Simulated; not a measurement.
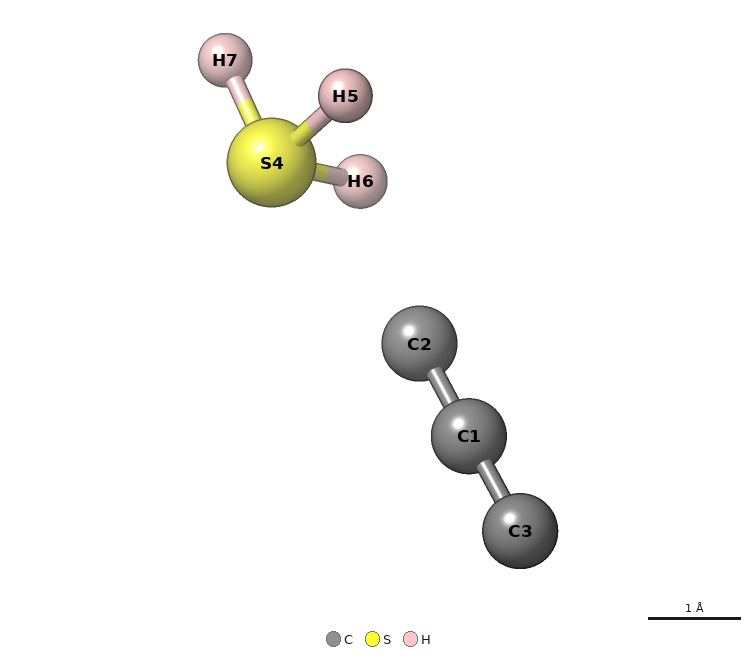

Orthographic view. Atoms fade into the background with distance from the viewer. Charge +1, singlet. Computed geometry: PBE-D4/def2-SVP optimisation. No frequency run is at hand to confirm it as a minimum.

List all interatomic distances (Å) as a matrix.

```tsv
atom	C1	C2	C3	S4	H5	H6	H7
C1	0.00						
C2	1.29	0.00					
C3	1.33	2.62	0.00				
S4	4.11	2.83	5.43	0.00			
H5	4.08	2.86	5.37	1.37	0.00		
H6	4.08	2.86	5.37	1.37	2.01	0.00	
H7	5.48	4.19	6.80	1.39	2.01	2.01	0.00
```

A run of the calculation behind this (7 atoms in its input) took 28 s (wall time) on 2 threads of Arm Neoverse V1. The host was shared, so the time is rough. The program was a development build.
